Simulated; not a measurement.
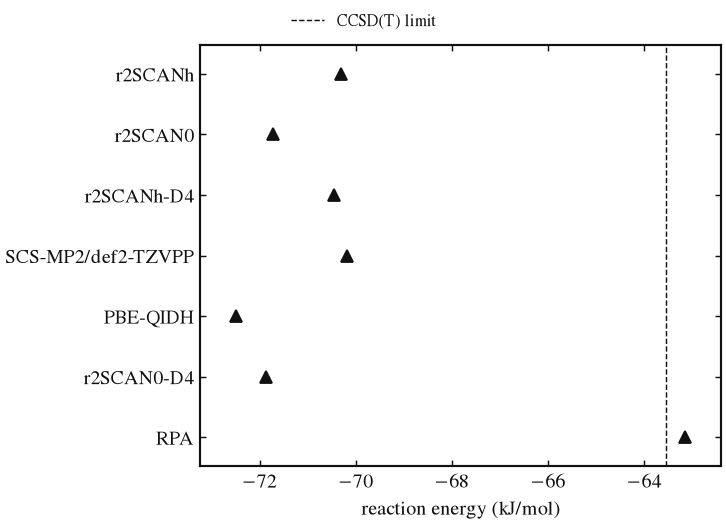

Electronic reaction energy of BSnH₄OF (O[BH][SnH2][F]) + CH₄S (CS) → CH₅BOS (CSBO) + SnH₃F ([F][SnH3]) (SMILES in brackets) at several levels (functionals in def2-TZVPP unless a basis is named), isolated molecules at PBE0-D4 triple-zeta geometries, minima by their frequencies, no zero-point or thermal terms. The line is frozen-core CCSD(T) at the basis limit (MP2 extrapolated from triple and quadruple zeta, plus CCSD(T) less MP2 in a smaller set). PBE-QIDH and RPA hold a correlation term that converges slowly with the basis, so part of the distance to the limit is basis error. No dispersion term is added to r2SCANh, r2SCAN0 and PBE-QIDH. The distance of SCS-MP2/def2-TZVPP to the limit includes basis error. Core potentials past Kr. The limit lies 4.0 kJ/mol from CCSD(T)/def2-TZVPP, so the line itself is uncertain by a part of that.

Question: What range do the values span, the line included?

Answer: From −72.5 kJ/mol (PBE-QIDH) to −63.1 kJ/mol (RPA).

Question: What do zero-point energy and temperature add?

Answer: Zero-point change −2.7 kJ/mol; at 298.15 K and 1 bar the CCSD(T) limit plus thermal terms gives an enthalpy of reaction of −66.5 and a free energy of −66.2 kJ/mol (harmonic PBE0-D4 modes, ideal gas).

Caveats: outer-core shells are correlated without core-valence functions, which makes the correlated values less sure; spin-orbit coupling is left out, and with Sn it can shift these values; one conformer of each flexible molecule.
